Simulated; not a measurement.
# Na + HH (NaH2) radical: an exchange reaction of three atoms

Aim: map the energy of Na + HH (the system Na + H₂), spin multiplicity 2 over two coordinates, and find its wells, ridges and stiffness.

Program: an electronic-structure code. Level of theory: UKS wB97X-V/def2-SVPD. These are calculated values, not measurements.

## Step 1: The part H₂ alone

Contents of input.yaml:

```yaml
crystal:
  periodic: [false, false, false]
  atoms:
    - { symbol: H, position_ang: [0.0, 0.0, 0.0] }
    - { symbol: H, position_ang: [0.74, 0.0, 0.0] }
basis:
  gaussian: { orbitals: def2-SVPD }
hamiltonian:
  xc: { name: wB97X-V }
output:
  forces: true
relax:
  f_tol: 0.003
  max_steps: 120
```

Started as:

```console
$ dft run input.yaml --threads 1 --pin off --max-ram 2560MiB --backend cpu --events-out ev --progress --plain --runs-dir out
```

Log:

```text
Warning: RAYON_NUM_THREADS=1 ignored (pool sized by the plan → 1); use --threads N
The last accepted step is kept in <dir> (removed where the run ends without a failure and the disk answers)
Engine: dft, aarch64-unknown-linux-gnu
Functional definition: wB97X-V
  parameter omega = 0.3/bohr
  parameter cx = 0.167
  parameter cx1 = 0.603
  parameter cx2 = 1.194
  parameter css0 = 0.556
  parameter css1 = -0.257
  parameter cos0 = 1.219
  parameter cos1 = -1.850
  parameter b = 6.0
  parameter c = 0.01
  exchange = spin_sum(e_x_unif_sr(omega)*poly(b97_u_x, 1 - cx, cx1, cx2)) + cx*exact_x_sr(omega) + exact_x_lr(omega)
  correlation = spin_sum(e_c_pw_same_spin*poly(b97_u_same, css0, css1))
      + integral(e_c_pw_opposite_spin*poly(b97_u_opposite, cos0, cos1)) + vv10(b, c)
128 factors; their error is unknown
74 factors; integrals over basis functions are off by at most 5.0e-6 eV
mean field evaluation 1: about -31.7493 eV, gradient 1.7e0 eV
mean field evaluation 2: about -31.7598 eV, gradient 2.9e-1 eV
mean field evaluation 4: about -31.7565 eV, gradient 2.7e-2 eV
mean field evaluation 8: about -31.7565 eV, gradient 2.1e-7 eV
mean field -31.75651679 eV, -1.1670304665 hartree, gradient 3.2e-8 eV, S^2 0.000000; 0 other end points of the search recorded, 0 dependent functions left out
the calculation of the forces begins
reference -31.75651596 eV, -1.1670304363 hartree; 1, 1 occupied and 15, 15 virtual orbitals, 128 factors
relax step   1: F+E_penalty+E_count = -31.75651679 eV  Δ(F+E_penalty+E_count) = +0.000e0 eV  max|allowed force component| = 7.439e-1 eV/Å  Δτ_max = 0.0000 Å  (16 SCF iters, accepted)
these checks for a lower state are left out or cut short: starts, cluster_reference, orbital_swaps, neighbouring_geometries, increment
128 factors; their error is unknown
74 factors; integrals over basis functions are off by at most 5.0e-6 eV
mean field evaluation 16: about -31.7636 eV, gradient 6.9e-5 eV
mean field -31.76361773 eV, -1.1672914215 hartree, gradient 6.9e-5 eV, S^2 0.000000; 0 other end points of the search recorded, 0 dependent functions left out
the calculation of the forces begins
reference -31.76361691 eV, -1.1672913912 hartree; 1, 1 occupied and 15, 15 virtual orbitals, 128 factors
relax step   2: F+E_penalty+E_count = -31.76361773 eV  Δ(F+E_penalty+E_count) = -7.101e-3 eV  max|allowed force component| = 2.463e-3 eV/Å  Δτ_max = 0.0097 Å  (16 SCF iters, accepted)
128 factors; their error is unknown
74 factors; integrals over basis functions are off by at most 5.0e-6 eV
mean field -31.76361773 eV, -1.1672914215 hartree, gradient 6.9e-5 eV, S^2 0.000000; 1 other end points of the search recorded, 0 dependent functions left out
the calculation of the forces begins
reference -31.76361691 eV, -1.1672913912 hartree; 1, 1 occupied and 15, 15 virtual orbitals, 128 factors
Total energy: -31.76361691 eV, -1.1672913912 hartree
Atom 0 at    -0.009706    -0.000000    -0.000000 Å, force    -0.002463    -0.000000    -0.000000 eV/Å
Atom 1 at     0.749706     0.000000     0.000000 Å, force     0.002463     0.000000     0.000000 eV/Å
Dipole moment:     0.000000    -0.000000     0.000000 e Å
```

Wall time 0.75 s (1 thread of Arm Neoverse V1, shared host); peak memory 0.073 GiB.

The steps of the relaxation:

| step | energy from step 1 (eV) | largest force component (eV/Å) |
| --- | --- | --- |
| 1 | 0.0000 | 0.7439 |
| 2 | -0.0071 | 0.0025 |

The bond:

| bond | before (Å) | after (Å) | change (Å) |
| --- | --- | --- | --- |
| H1–H2 | 0.740 | 0.759 | +0.019 |

## Step 2: Setting up the map

The axes are (1) distance Na1–H2: 12 values from 1.576 to 3.576 Å; (2) distance H2–H3: 12 values from 0.592 to 2.592 Å.

Nothing else is relaxed (the angle Na1–H2–H3 is fixed at 100 degrees). Energies count from Na far from the relaxed H2 (each part in its own basis).

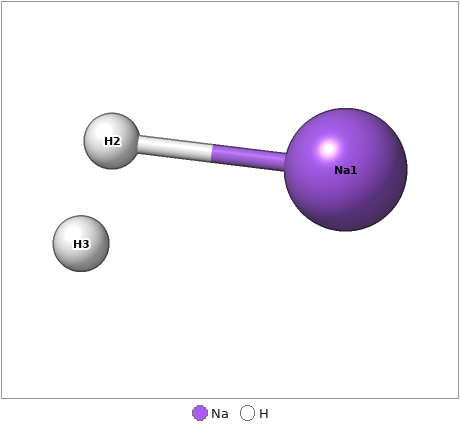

The geometry at distance Na1–H2 = 2.486 Å, distance H2–H3 = 1.129 Å.

Of the runs on the grid, 3 are shown in the steps below; the others differ only in the two coordinates.

## Step 3: The run at distance Na1–H2 = 2.486 Å, distance H2–H3 = 1.129 Å

Contents of input.yaml:

```yaml
crystal:
  periodic: [false, false, false]
  atoms:
    - { symbol: Na, position_ang: [-2.486, 0.0, 0.0] }
    - { symbol: H, position_ang: [0.0, 0.0, 0.0] }
    - { symbol: H, position_ang: [0.196049, 1.111848, 0.0] }
magnetization:
  spin_polarized: true
  initial_magnetization: 1
basis:
  gaussian: { orbitals: def2-SVPD }
hamiltonian:
  xc: { name: wB97X-V }
output:
  forces: true
```

Started as:

```console
$ dft run input.yaml --threads 1 --pin off --max-ram 2560MiB --backend cpu --events-out ev --progress --plain --runs-dir out
```

Log:

```text
Warning: RAYON_NUM_THREADS=1 ignored (pool sized by the plan → 1); use --threads N
[... 14 set-up lines as earlier in the session ...]
      + integral(e_c_pw_opposite_spin*poly(b97_u_opposite, cos0, cos1)) + vv10(b, c)
321 factors; integrals over basis functions are off by at most 4.8e-4 eV
154 factors; integrals over basis functions are off by at most 1.0e-4 eV
mean field evaluation 1: about -4443.2168 eV, gradient 2.4e0 eV
mean field evaluation 2: about -4443.3874 eV, gradient 1.1e0 eV
mean field evaluation 4: about -4443.4397 eV, gradient 5.1e-1 eV
mean field evaluation 8: about -4443.4659 eV, gradient 7.5e-2 eV
mean field evaluation 16: about -4443.4668 eV, gradient 4.2e-4 eV
mean field -4443.46679977 eV, -163.2943930016 hartree, gradient 1.6e-5 eV, S^2 0.751266; 2 other end points of the search recorded, 0 dependent functions left out
the calculation of the forces begins
reference -4443.46680228 eV, -163.2943930936 hartree; 7, 6 occupied and 27, 28 virtual orbitals, 321 factors
Total energy: -4443.46680228 eV, -163.2943930936 hartree
Atom 0 at    -2.486000     0.000000     0.000000 Å, force    -0.190376    -0.084121     0.000000 eV/Å
Atom 1 at     0.000000     0.000000     0.000000 Å, force     0.814870     4.692509     0.000000 eV/Å
Atom 2 at     0.196049     1.111848     0.000000 Å, force    -0.624494    -4.608388    -0.000000 eV/Å
Dipole moment:     0.339390     0.258964    -0.000000 e Å
```

Run time: 6 s. Hardware: 1 thread of Arm Neoverse V1, shared host; peak memory 0.17 GiB.

On the map this point reads 1.40 eV.

## Step 4: Point distance Na1–H2 = 3.576 Å, distance H2–H3 = 0.810 Å

Contents of input.yaml:

```yaml
crystal:
  periodic: [false, false, false]
  atoms:
    - { symbol: Na, position_ang: [-3.576, 0.0, 0.0] }
    - { symbol: H, position_ang: [0.0, 0.0, 0.0] }
    - { symbol: H, position_ang: [0.140655, 0.797694, 0.0] }
magnetization:
  spin_polarized: true
  initial_magnetization: 1
basis:
  gaussian: { orbitals: def2-SVPD }
hamiltonian:
  xc: { name: wB97X-V }
output:
  forces: true
```

Started as:

```console
$ dft run input.yaml --threads 1 --pin off --max-ram 2560MiB --backend cpu --events-out ev --progress --plain --runs-dir out
```

Log:

```text
Warning: RAYON_NUM_THREADS=1 ignored (pool sized by the plan → 1); use --threads N
[... 14 set-up lines as earlier in the session ...]
      + integral(e_c_pw_opposite_spin*poly(b97_u_opposite, cos0, cos1)) + vv10(b, c)
319 factors; integrals over basis functions are off by at most 5.9e-4 eV
154 factors; integrals over basis functions are off by at most 1.2e-4 eV
mean field evaluation 1: about -4444.7077 eV, gradient 1.9e0 eV
mean field evaluation 2: about -4444.7826 eV, gradient 6.0e-1 eV
mean field evaluation 4: about -4444.7950 eV, gradient 1.5e-1 eV
mean field evaluation 8: about -4444.7963 eV, gradient 2.8e-3 eV
mean field -4444.79628222 eV, -163.3432505804 hartree, gradient 3.2e-5 eV, S^2 0.750047; 0 other end points of the search recorded, 0 dependent functions left out
the calculation of the forces begins
reference -4444.79628392 eV, -163.3432506431 hartree; 7, 6 occupied and 27, 28 virtual orbitals, 319 factors
Total energy: -4444.79628392 eV, -163.3432506431 hartree
Atom 0 at    -3.576000     0.000000     0.000000 Å, force    -0.051353    -0.005983     0.000000 eV/Å
Atom 1 at     0.000000     0.000000     0.000000 Å, force     0.293712     1.532584     0.000000 eV/Å
Atom 2 at     0.140655     0.797694     0.000000 Å, force    -0.242359    -1.526601     0.000000 eV/Å
Dipole moment:     0.156363     0.032042     0.000000 e Å
```

Run time: 4.2 s. Hardware: 1 thread of Arm Neoverse V1, shared host; peak memory 0.16 GiB.

That is 0.07 eV from the zero.

## Step 5: The run at distance Na1–H2 = 1.794 Å, distance H2–H3 = 1.502 Å

Contents of input.yaml:

```yaml
crystal:
  periodic: [false, false, false]
  atoms:
    - { symbol: Na, position_ang: [-1.794, 0.0, 0.0] }
    - { symbol: H, position_ang: [0.0, 0.0, 0.0] }
    - { symbol: H, position_ang: [0.26082, 1.479181, 0.0] }
magnetization:
  spin_polarized: true
  initial_magnetization: 1
basis:
  gaussian: { orbitals: def2-SVPD }
hamiltonian:
  xc: { name: wB97X-V }
output:
  forces: true
```

Started as:

```console
$ dft run input.yaml --threads 1 --pin off --max-ram 2560MiB --backend cpu --events-out ev --progress --plain --runs-dir out
```

Log:

```text
Warning: RAYON_NUM_THREADS=1 ignored (pool sized by the plan → 1); use --threads N
[... 14 set-up lines as earlier in the session ...]
      + integral(e_c_pw_opposite_spin*poly(b97_u_opposite, cos0, cos1)) + vv10(b, c)
320 factors; integrals over basis functions are off by at most 6.1e-4 eV
154 factors; integrals over basis functions are off by at most 8.1e-5 eV
mean field evaluation 1: about -4442.1911 eV, gradient 5.3e0 eV
mean field evaluation 2: about -4442.5616 eV, gradient 9.8e-1 eV
mean field evaluation 4: about -4442.5793 eV, gradient 4.3e-1 eV
mean field evaluation 8: about -4442.5883 eV, gradient 3.2e-2 eV
mean field evaluation 16: about -4442.5884 eV, gradient 6.5e-5 eV
mean field -4442.58844137 eV, -163.2621139256 hartree, gradient 6.5e-5 eV, S^2 0.758413; 2 other end points of the search recorded, 0 dependent functions left out
the calculation of the forces begins
reference -4442.58844153 eV, -163.2621139318 hartree; 7, 6 occupied and 27, 28 virtual orbitals, 320 factors
Total energy: -4442.58844153 eV, -163.2621139318 hartree
Atom 0 at    -1.794000     0.000000     0.000000 Å, force    -0.506516     0.193379     0.000000 eV/Å
Atom 1 at     0.000000     0.000000     0.000000 Å, force     0.836172     0.346097     0.000000 eV/Å
Atom 2 at     0.260820     1.479181     0.000000 Å, force    -0.329656    -0.539476    -0.000000 eV/Å
Dipole moment:    -1.373110    -0.254861    -0.000000 e Å
```

It took 5.3 s on 1 thread of Arm Neoverse V1, shared host; peak memory 0.17 GiB.

That is 2.28 eV from the zero.

## Step 6: All points together

144 points were computed. Energies in eV, from Na far from the relaxed H2 (each part in its own basis):

```
distance H2–H3 (Å) ↓, distance Na1–H2 (Å) →  1.576  1.665  1.794  1.945  2.113  2.294  2.486  2.687  2.898  3.117  3.343  3.576
                                      2.592   2.93   2.74   2.61   2.60   2.70   2.87   3.10   3.36   3.64   3.92   4.16   4.33
                                      2.359   2.90   2.71   2.58   2.57   2.66   2.84   3.07   3.33   3.61   3.89   4.15   4.29
                                      2.133   2.84   2.66   2.53   2.52   2.62   2.79   3.02   3.28   3.56   3.84   4.07   4.21
                                      1.914   2.77   2.59   2.46   2.45   2.55   2.73   2.96   3.21   3.48   3.74   3.93   4.04
                                      1.703   2.68   2.50   2.38   2.37   2.47   2.64   2.86   3.09   3.32   3.50   3.63   3.71
                                      1.502   2.58   2.40   2.28   2.26   2.34   2.49   2.66   2.81   2.93   3.02   3.07   3.09
                                      1.310   2.46   2.27   2.12   2.07   2.08   2.13   2.17   2.20   2.21   2.21   2.21   2.20
                                      1.129   2.21   1.98   1.76   1.61   1.51   1.44   1.40   1.37   1.34   1.33   1.31   1.30
                                      0.961   1.73   1.44   1.16   0.95   0.81   0.71   0.65   0.61   0.58   0.56   0.54   0.53
                                      0.810   1.31   1.01   0.72   0.51   0.36   0.27   0.20   0.16   0.13   0.10   0.08   0.07
                                      0.681   1.38   1.09   0.80   0.59   0.45   0.36   0.29   0.25   0.22   0.19   0.17   0.16
                                      0.592   1.96   1.67   1.39   1.19   1.05   0.96   0.90   0.85   0.82   0.80   0.78   0.77
```

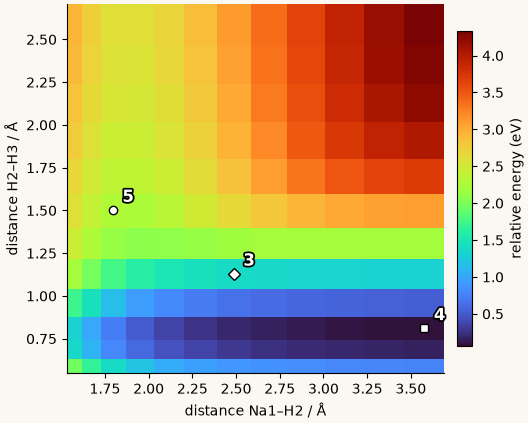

The map; numbers mark the steps of this session that print a point's run. The picture shows one coloured cell a grid point.

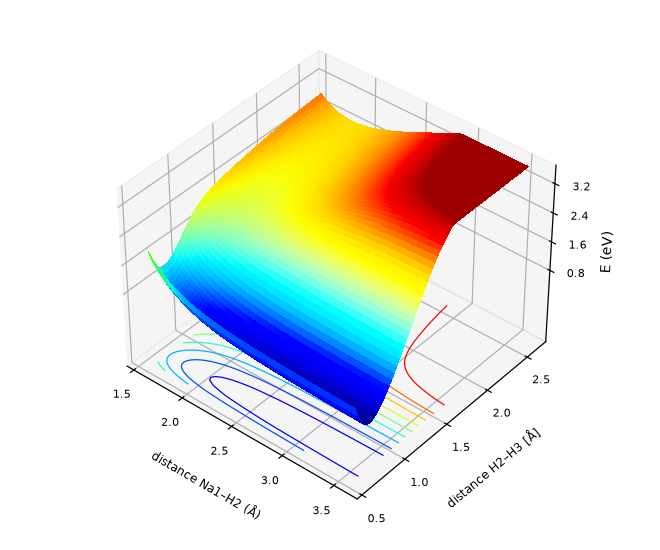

The same map in relief. The picture shows a relief with its contours projected below, the highest walls cut off.

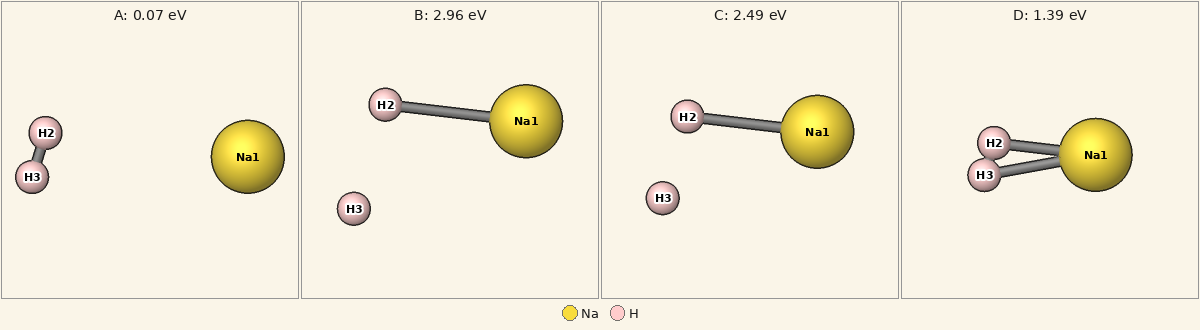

Structures on the grid, at one scale: A at distance Na1–H2 = 3.576 Å, distance H2–H3 = 0.810 Å; B at distance Na1–H2 = 2.486 Å, distance H2–H3 = 1.914 Å; C at distance Na1–H2 = 2.294 Å, distance H2–H3 = 1.502 Å; D at distance Na1–H2 = 1.794 Å, distance H2–H3 = 0.592 Å.

On the same grid, dipole moment (D):

```
distance H2–H3 (Å) ↓, distance Na1–H2 (Å) →  1.576  1.665  1.794  1.945  2.113  2.294  2.486  2.687  2.898  3.117  3.343  3.576
                                      2.592    6.0    6.2    6.5    6.9    7.4    7.9    8.5    9.1    9.7   10.0    8.7    4.8
                                      2.359    6.1    6.3    6.7    7.1    7.6    8.1    8.7    9.3   10.0   10.6    7.0    4.6
                                      2.133    6.3    6.5    6.9    7.3    7.8    8.3    8.9    9.6   10.3   10.9    6.9    4.3
                                      1.914    6.5    6.7    7.0    7.5    7.9    8.5    9.1    9.6   10.0    9.1    6.0    3.7
                                      1.703    6.5    6.7    7.1    7.4    7.9    8.3    8.6    8.6    7.8    6.0    4.0    2.5
                                      1.502    6.3    6.5    6.7    6.9    7.1    6.9    6.3    5.1    3.6    2.3    1.3    0.7
                                      1.310    5.4    5.4    5.3    4.9    4.1    3.0    1.9    1.2    1.0    1.0    0.8    0.7
                                      1.129    3.2    2.9    2.6    2.3    2.2    2.2    2.1    1.8    1.6    1.3    1.0    0.8
                                      0.961    3.6    3.6    3.5    3.3    3.1    2.8    2.4    2.0    1.7    1.3    1.0    0.8
                                      0.810    4.0    3.9    3.8    3.5    3.2    2.8    2.4    2.0    1.6    1.3    1.0    0.8
                                      0.681    4.0    3.9    3.7    3.5    3.1    2.8    2.4    2.0    1.6    1.3    1.0    0.7
                                      0.592    3.9    3.8    3.7    3.4    3.1    2.7    2.3    1.9    1.5    1.2    0.9    0.7
```

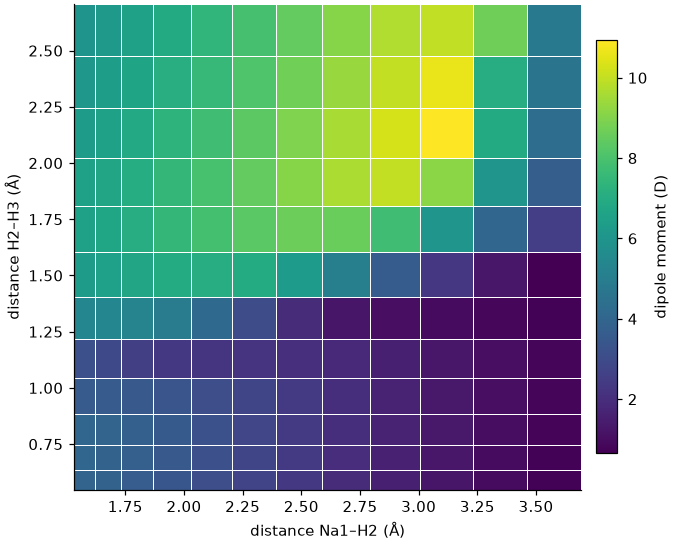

The dipole moment over the grid. In the figure: one coloured cell a grid point.

The largest force on an atom (eV/Å) at each point:

| distance H2–H3 (Å) ↓, distance Na1–H2 (Å) → | 1.576 | 1.665 | 1.794 | 1.945 | 2.113 | 2.294 | 2.486 | 2.687 | 2.898 | 3.117 | 3.343 | 3.576 |
| --- | --- | --- | --- | --- | --- | --- | --- | --- | --- | --- | --- | --- |
| 2.592 | 2.7 | 1.6 | 0.6 | 0.3 | 0.8 | 1.1 | 1.3 | 1.3 | 1.3 | 1.2 | 0.9 | 0.5 |
| 2.359 | 2.7 | 1.7 | 0.6 | 0.3 | 0.8 | 1.1 | 1.3 | 1.3 | 1.3 | 1.2 | 0.8 | 0.5 |
| 2.133 | 2.8 | 1.7 | 0.7 | 0.3 | 0.8 | 1.1 | 1.3 | 1.3 | 1.3 | 1.2 | 0.9 | 0.7 |
| 1.914 | 2.8 | 1.8 | 0.7 | 0.4 | 0.8 | 1.1 | 1.3 | 1.3 | 1.2 | 1.2 | 1.2 | 1.2 |
| 1.703 | 2.8 | 1.8 | 0.8 | 0.5 | 0.8 | 1.1 | 1.2 | 1.3 | 1.5 | 1.8 | 2.0 | 2.2 |
| 1.502 | 2.9 | 1.9 | 0.9 | 0.7 | 0.8 | 1.3 | 1.7 | 2.3 | 2.9 | 3.4 | 3.8 | 4.1 |
| 1.310 | 3.0 | 2.1 | 1.5 | 1.6 | 2.2 | 3.0 | 3.7 | 4.3 | 4.6 | 4.8 | 4.9 | 4.9 |
| 1.129 | 3.9 | 3.5 | 3.5 | 3.9 | 4.3 | 4.6 | 4.8 | 4.9 | 4.9 | 4.9 | 5.0 | 5.0 |
| 0.961 | 5.3 | 4.8 | 4.5 | 4.3 | 4.2 | 4.1 | 4.1 | 4.1 | 4.1 | 4.1 | 4.1 | 4.1 |
| 0.810 | 3.9 | 3.1 | 2.4 | 2.0 | 1.8 | 1.7 | 1.6 | 1.6 | 1.6 | 1.6 | 1.6 | 1.6 |
| 0.681 | 3.9 | 3.5 | 3.5 | 3.5 | 3.6 | 3.6 | 3.6 | 3.6 | 3.6 | 3.6 | 3.6 | 3.6 |
| 0.592 | 10.3 | 10.4 | 10.4 | 10.5 | 10.5 | 10.6 | 10.6 | 10.6 | 10.6 | 10.6 | 10.6 | 10.6 |

## Step 7: Summary of results

| quantity | value |
| --- | --- |
| lowest point | distance Na1–H2 = 3.576 Å, distance H2–H3 = 0.810 Å, 0.07 eV |
| highest computed point | distance Na1–H2 = 3.576 Å, distance H2–H3 = 2.592 Å, 4.26 eV above the lowest |
| dipole moment (D) | 0.7 at distance Na1–H2 = 3.576 Å, distance H2–H3 = 1.502 Å to 10.9 at distance Na1–H2 = 3.117 Å, distance H2–H3 = 2.133 Å; 0.8 at the lowest point |
| largest force on an atom (eV/Å) | 0.3 at distance Na1–H2 = 1.945 Å, distance H2–H3 = 2.592 Å to 10.6 at distance Na1–H2 = 3.576 Å, distance H2–H3 = 0.592 Å; 1.6 at the lowest point |
| time for the whole task | 15 min on 1 thread, shared host |

What this shows: The lowest computed point is at distance Na1–H2 = 3.576 Å, distance H2–H3 = 0.810 Å, 0.07 eV from Na far from the relaxed H2 (each part in its own basis). It lies at the edge of the scanned range, so the true minimum may lie outside. The highest computed point, distance Na1–H2 = 3.576 Å, distance H2–H3 = 2.592 Å, lies 4.26 eV above the lowest.
